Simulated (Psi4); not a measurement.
# BBrCl2 (bromodichloroborane) at r2SCAN/def2-TZVP (density fitting, sweep point 3)

Aim: energy and gradient of BBrCl2 (bromodichloroborane). 

Program for the calculation: Psi4 1.11.

## (1) The structure to begin with

BBrCl2: 4 atoms, total charge 0, spin state singlet. As SMILES, `ClB(Cl)Br`. The shape is that of a PBE0-D4/def2-TZVP optimisation.

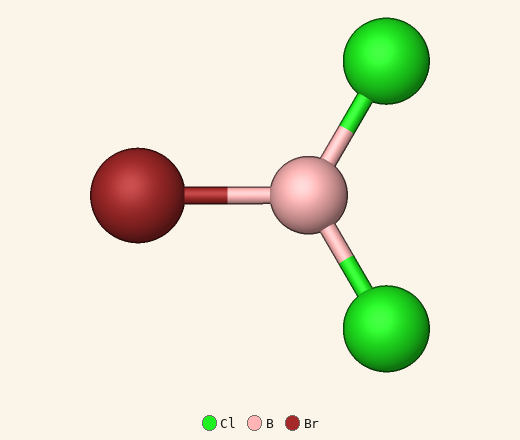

The structure, seen from a chosen angle (chlorine green, boron pink, bromine red).

## (2) Energy and gradient at r2SCAN/def2-TZVP (density fitting, sweep point 3)

Contents of calc.py:

```python
import psi4

psi4.set_memory(1600000000)
psi4.set_num_threads(1)
psi4.core.set_output_file('psi4.out', False)

molecule = psi4.geometry("""
Cl     0.582100     0.666000     1.510800
B      0.037200    -0.038100     0.022100
Cl     0.444300    -1.679200    -0.365600
Br    -1.008100     0.991100    -1.187600
symmetry c1
""")

psi4.set_options({
    'basis': 'def2-TZVP',
    'reference': 'rks',
    'scf_type': 'df',
    'guess': 'gwh',
})

E = psi4.gradient('r2scan', molecule=molecule)
print('gradient / Eh bohr^-1')
print(E.np.round(6))
```

Launch:

```bash
python calc.py
```

psi4.out:

```text
gradient() will perform analytic gradient computation.

   => Loading Basis Set <=

    Name: DEF2-TZVP
    Role: ORBITAL
    Keyword: BASIS

         ---------------------------------------------------------
                                   SCF
                              RKS Reference
                        1 Threads,   1525 MiB Core
         ---------------------------------------------------------

  ==> Geometry <==

    Molecular point group: c1
    Full point group: C1

    Geometry (in Angstrom), charge = 0, multiplicity = 1:

       Center              X                  Y                   Z               Mass
    ------------   -----------------  -----------------  -----------------  -----------------
         CL           0.852677708277     0.400989046920     1.845042426855    34.968852682000
         B            0.307777708277    -0.303110953080     0.356342426855    11.009305360000
         CL           0.714877708277    -1.944210953080    -0.031357573145    34.968852682000
         BR          -0.737522291723     0.726089046920    -0.853357573145    78.918337600000

  Running in c1 symmetry.

  Rotational constants: A =      0.10666  B =      0.05862  C =      0.03783 [cm^-1]
  Rotational constants: A =   3197.46356  B =   1757.39795  C =   1134.08133 [MHz]
  Nuclear repulsion =  351.409229119585689

  Charge       = 0
  Multiplicity = 1
  Electrons    = 74
  Nalpha       = 37
  Nbeta        = 37

  ==> Algorithm <==

  SCF Algorithm Type is DF.
  DIIS enabled.
  MOM disabled.
  Fractional occupation disabled.
  Guess Type is GWH.
  Energy threshold   = 1.00e-08
  Density threshold  = 1.00e-08
  Integral threshold = 1.00e-12

  ==> Primary Basis <==

  Basis Set: DEF2-TZVP
    Blend: DEF2-TZVP
    Number of shells: 53
    Number of basis functions: 153
    Number of Cartesian functions: 175
    Spherical Harmonics?: true
    Max angular momentum: 3

  ==> DFT Potential <==

   => LibXC <=

    Version 7.1.2

   => Composite Functional: R2SCAN <=

    r2SCAN Meta-GGA XC Functional  (0.1021/acs.jpclett.0c02405)

    Deriv               =              1
    GGA                 =           TRUE
    Meta                =           TRUE

    Exchange Hybrid     =          FALSE
    MP2 Hybrid          =          FALSE

   => Exchange Functionals <=

    1.0000   XC_MGGA_X_R2SCAN

   => Correlation Functionals <=

    1.0000   XC_MGGA_C_R2SCAN

   => LibXC Density Thresholds  <==

    XC_MGGA_C_R2SCAN:  1.00E-15
    XC_MGGA_X_R2SCAN:  1.00E-11

   => Molecular Quadrature <=

    Radial Scheme          =       TREUTLER
    Pruning Scheme         =           NONE
    Nuclear Scheme         =       TREUTLER

    Blocking Scheme        =         OCTREE
    BS radius alpha        =              1
    Pruning alpha          =              1
    Radial Points          =             75
    Spherical Points       =            302
    Total Points           =          85328
    Total Blocks           =            735
    Max Points             =            256
    Max Functions          =            138
    Weights Tolerance      =       1.00E-15

   => Loading Basis Set <=

    Name: (DEF2-TZVP AUX)
    Role: JKFIT
    Keyword: DF_BASIS_SCF

  ==> Integral Setup <==

  DFHelper Memory: AOs need 0.108 GiB; user supplied 0.442 GiB.
  SCF_SUBTYPE=INCORE selected. In-core MEM_DF algorithm will be used.
  Using in-core AOs.

  ==> MemDFJK: Density-Fitted J/K Matrices <==

    J tasked:                   Yes
    K tasked:                    No
    wK tasked:                   No
    Memory [MiB]:               452
    Algorithm:                 Core
    Schwarz Cutoff:           1E-12
    Mask sparsity (%):       4.3146
    Fitting Condition:        1E-10

   => Auxiliary Basis Set <=

  Basis Set: (DEF2-TZVP AUX)
    Blend: DEF2-UNIVERSAL-JKFIT
    Number of shells: 161
    Number of basis functions: 597
    Number of Cartesian functions: 770
    Spherical Harmonics?: true
    Max angular momentum: 5

  Cached 100.0% of DFT collocation blocks in 0.676 [GiB].

  Minimum eigenvalue in the overlap matrix is 1.2314886213E-03.
  Reciprocal condition number of the overlap matrix is 2.3518668635E-04.
    Using symmetric orthogonalization.

  ==> Pre-Iterations <==

  SCF Guess: Generalized Wolfsberg-Helmholtz applied to core Hamiltonian.

   -------------------------------------------------------
    Irrep   Nso     Nmo     Nalpha   Nbeta   Ndocc  Nsocc
   -------------------------------------------------------
     A        153     153      37      37      37       0
   -------------------------------------------------------
    Total     153     153      37      37      37       0
   -------------------------------------------------------

  ==> Iterations <==

                           Total Energy        Delta E     RMS |[F,P]|

   @DF-RKS iter   1: -3469.26643032390348   -3.46927e+03   2.50634e-01 ADIIS
   @DF-RKS iter   2: -3490.03575282390238   -2.07693e+01   3.99548e-02 ADIIS/DIIS
   @DF-RKS iter   3: -3467.96236412779945    2.20734e+01   4.98496e-02 ADIIS/DIIS
   @DF-RKS iter   4: -3509.48594151257339   -4.15236e+01   3.23663e-02 ADIIS/DIIS
   @DF-RKS iter   5: -3504.53950121400885    4.94644e+00   2.42951e-02 ADIIS/DIIS
   @DF-RKS iter   6: -3519.03882327502561   -1.44993e+01   5.66183e-03 ADIIS/DIIS
   @DF-RKS iter   7: -3518.80037813671561    2.38445e-01   7.10730e-03 ADIIS/DIIS
   @DF-RKS iter   8: -3519.45656592086743   -6.56188e-01   1.04278e-03 ADIIS/DIIS
   @DF-RKS iter   9: -3519.46785122830897   -1.12853e-02   5.48021e-04 ADIIS/DIIS
   @DF-RKS iter  10: -3519.47112554155956   -3.27431e-03   1.41475e-04 ADIIS/DIIS
   @DF-RKS iter  11: -3519.47136918715205   -2.43646e-04   2.13629e-05 DIIS
   @DF-RKS iter  12: -3519.47137456962173   -5.38247e-06   7.48014e-06 DIIS
   @DF-RKS iter  13: -3519.47137516393650   -5.94315e-07   1.74807e-06 DIIS
   @DF-RKS iter  14: -3519.47137520502383   -4.10873e-08   4.18851e-07 DIIS
   @DF-RKS iter  15: -3519.47137520728847   -2.26464e-09   8.46286e-08 DIIS
   @DF-RKS iter  16: -3519.47137520735487   -6.63931e-11   3.42866e-08 DIIS
   @DF-RKS iter  17: -3519.47137520736760   -1.27329e-11   5.46645e-09 DIIS
  Energy and wave function converged.

  ==> Post-Iterations <==

   Electrons on quadrature grid:
      Ntotal   =   74.0000034425 ; deviation = 3.443e-06

    Orbital Energies [Eh]
    ---------------------

    Doubly Occupied:

       1A   -482.241898     2A   -101.214347     3A   -101.214331
       4A    -62.320473     5A    -56.100464     6A    -56.098736
       7A    -56.097968     8A     -9.391802     9A     -9.391784
      10A     -8.652390    11A     -7.133203    12A     -7.133185
      13A     -7.128779    14A     -7.128761    15A     -7.126653
      16A     -7.126635    17A     -6.773497    18A     -6.455385
      19A     -6.449160    20A     -6.446544    21A     -2.553983
      22A     -2.552503    23A     -2.550655    24A     -2.545952
      25A     -2.545791    26A     -0.851405    27A     -0.811977
      28A     -0.765270    29A     -0.499806    30A     -0.429746
      31A     -0.416611    32A     -0.380451    33A     -0.326387
      34A     -0.322195    35A     -0.318212    36A     -0.303109
      37A     -0.281429

    Virtual:

      38A     -0.090715    39A      0.001151    40A      0.047876
      41A      0.062539    42A      0.073117    43A      0.122881
      44A      0.128998    45A      0.136048    46A      0.216835
      47A      0.227046    48A      0.228665    49A      0.234219
      50A      0.234836    51A      0.282764    52A      0.286577
      53A      0.290708    54A      0.293205    55A      0.335515
      56A      0.335566    57A      0.348376    58A      0.378746
      59A      0.382774    60A      0.397363    61A      0.410790
      62A      0.435155    63A      0.526950    64A      0.543123
      65A      0.569570    66A      0.571525    67A      0.587767
      68A      0.598056    69A      0.636384    70A      0.680053
      71A      0.775336    72A      0.795951    73A      0.799847
      74A      0.901637    75A      0.925995    76A      0.953886
      77A      0.990024    78A      1.038348    79A      1.053735
      80A      1.141864    81A      1.157763    82A      1.253301
      83A      1.333242    84A      1.344685    85A      1.348198
      86A      1.362301    87A      1.504590    88A      1.506489
      89A      1.509512    90A      1.594184    91A      1.603040
      92A      1.615773    93A      1.620950    94A      1.631042
      95A      1.658348    96A      1.696100    97A      1.711636
      98A      1.728092    99A      1.747956   100A      1.750092
     101A      1.756186   102A      1.779869   103A      1.828236
     104A      1.829735   105A      1.852043   106A      1.886294
     107A      1.892460   108A      1.901561   109A      1.956676
     110A      1.961244   111A      1.962739   112A      2.028445
     113A      2.067702   114A      2.070375   115A      2.075605
     116A      2.082711   117A      2.103632   118A      2.164720
     119A      2.245170   120A      2.283177   121A      2.289483
     122A      2.303330   123A      2.308174   124A      2.357082
     125A      2.409309   126A      2.423115   127A      2.593698
     128A      2.600771   129A      2.627514   130A      2.643551
     131A      2.759764   132A      2.837991   133A      2.959192
     134A      3.002987   135A      3.009910   136A      3.278522
     137A      3.336620   138A      3.398556   139A      4.054170
     140A      4.065025   141A      4.166572   142A      4.250466
     143A      4.351474   144A      7.478653   145A     10.746498
     146A     10.789775   147A     10.797746   148A     10.894515
     149A     11.281932   150A     11.282595   151A     14.181493
     152A     25.158055   153A     25.211063

    Final Occupation by Irrep:
              A
    DOCC [    37 ]
    NA   [    37 ]
    NB   [    37 ]

  @DF-RKS Final Energy: -3519.47137520736760

   => Energetics <=

    Nuclear Repulsion Energy =            351.4092291195856887
    One-Electron Energy =               -5586.9239983955867501
    Two-Electron Energy =                1867.9269538458211173
    DFT Exchange-Correlation Energy =    -151.8835597771874859
    Empirical Dispersion Energy =           0.0000000000000000
    VV10 Nonlocal Energy =                  0.0000000000000000
    Total Energy =                      -3519.4713752073676005

Computation Completed

Properties will be evaluated at   0.000000,   0.000000,   0.000000 [a0]

Properties computed using the SCF density matrix

 Multipole Moments:

 ------------------------------------------------------------------------------------
     Multipole            Electronic (a.u.)      Nuclear  (a.u.)        Total (a.u.)
 ------------------------------------------------------------------------------------

 L = 1.  Multiply by 2.5417464519 to convert [e a0] to [Debye]
 Dipole X            :         -4.4736959            4.4863051            0.0126092
 Dipole Y            :          4.4043906           -4.4166878           -0.0122972
 Dipole Z            :         -5.1760114            5.1907745            0.0147632
 Magnitude           :                                                    0.0229818

 ------------------------------------------------------------------------------------

	total time  =         19 seconds =       0.32 minutes

         ------------------------------------------------------------
                                   SCF GRAD
         ------------------------------------------------------------

  ==> Geometry <==

    Molecular point group: c1
    Full point group: C1

    Geometry (in Angstrom), charge = 0, multiplicity = 1:

       Center              X                  Y                   Z               Mass
    ------------   -----------------  -----------------  -----------------  -----------------
         CL           0.852677708277     0.400989046920     1.845042426855    34.968852682000
         B            0.307777708277    -0.303110953080     0.356342426855    11.009305360000
         CL           0.714877708277    -1.944210953080    -0.031357573145    34.968852682000
         BR          -0.737522291723     0.726089046920    -0.853357573145    78.918337600000

  Nuclear repulsion =  351.409229119585689

  ==> Basis Set <==

  Basis Set: DEF2-TZVP
    Blend: DEF2-TZVP
    Number of shells: 53
    Number of basis functions: 153
    Number of Cartesian functions: 175
    Spherical Harmonics?: true
    Max angular momentum: 3

  ==> DFJKGrad: Density-Fitted SCF Gradients <==

    Gradient:                    1
    J tasked:                  Yes
    K tasked:                   No
    wK tasked:                  No
    Integrals threads:           1
    Memory [MiB]:             1144
    Schwarz Cutoff:          1E-12
    Fitting Condition:       1E-10

   => Auxiliary Basis Set <=

  Basis Set: (DEF2-TZVP AUX)
    Blend: DEF2-UNIVERSAL-JKFIT
    Number of shells: 161
    Number of basis functions: 597
    Number of Cartesian functions: 770
    Spherical Harmonics?: true
    Max angular momentum: 5

  ==> DFT Potential <==

   => LibXC <=

    Version 7.1.2

   => Composite Functional: R2SCAN <=

    r2SCAN Meta-GGA XC Functional  (0.1021/acs.jpclett.0c02405)

    Deriv               =              1
    GGA                 =           TRUE
    Meta                =           TRUE

    Exchange Hybrid     =          FALSE
    MP2 Hybrid          =          FALSE

   => Exchange Functionals <=

    1.0000   XC_MGGA_X_R2SCAN

   => Correlation Functionals <=

    1.0000   XC_MGGA_C_R2SCAN

   => LibXC Density Thresholds  <==

    XC_MGGA_C_R2SCAN:  1.00E-15
    XC_MGGA_X_R2SCAN:  1.00E-11

   => Molecular Quadrature <=

    Radial Scheme          =       TREUTLER
    Pruning Scheme         =           NONE
    Nuclear Scheme         =       TREUTLER

    Blocking Scheme        =         OCTREE
    BS radius alpha        =              1
    Pruning alpha          =              1
    Radial Points          =             75
    Spherical Points       =            302
    Total Points           =          85328
    Total Blocks           =            735
    Max Points             =            256
    Max Functions          =            138
    Weights Tolerance      =       1.00E-15

  -Total Gradient:
     Atom            X                  Y                   Z
    ------   -----------------  -----------------  -----------------
       1       -0.001019310175    -0.001220727197    -0.002733279923
       2        0.000121483872    -0.000111174267     0.000189055088
       3       -0.000764575279     0.002964771325     0.000631723123
       4        0.002685037088    -0.002639062727     0.003096489431

	total time  =          4 seconds =       0.07 minutes
```

Standard output:

```text
gradient / Eh bohr^-1
[[-0.001019 -0.001221 -0.002733]
 [ 0.000121 -0.000111  0.000189]
 [-0.000765  0.002965  0.000632]
 [ 0.002685 -0.002639  0.003096]]
```

It took 25 s on 1 thread of Intel Xeon Platinum 8259CL at 2.50GHz (Skylake/Cascade Lake), shared host; peak memory 1 GiB.

## (3) What came out

Level: r2SCAN/def2-TZVP (density fitting, sweep point 3).

```
                quantity           value
            total energy  -3519.47138 Eh
           dipole moment          0.06 D
             HOMO energy        -7.66 eV
             LUMO energy        -2.47 eV
           HOMO–LUMO gap         5.19 eV
largest force on an atom      0.251 eV/Å
```

**Reading.** The largest force is 0.25 eV/Å: the shape isn't a stationary point for this species at this level.
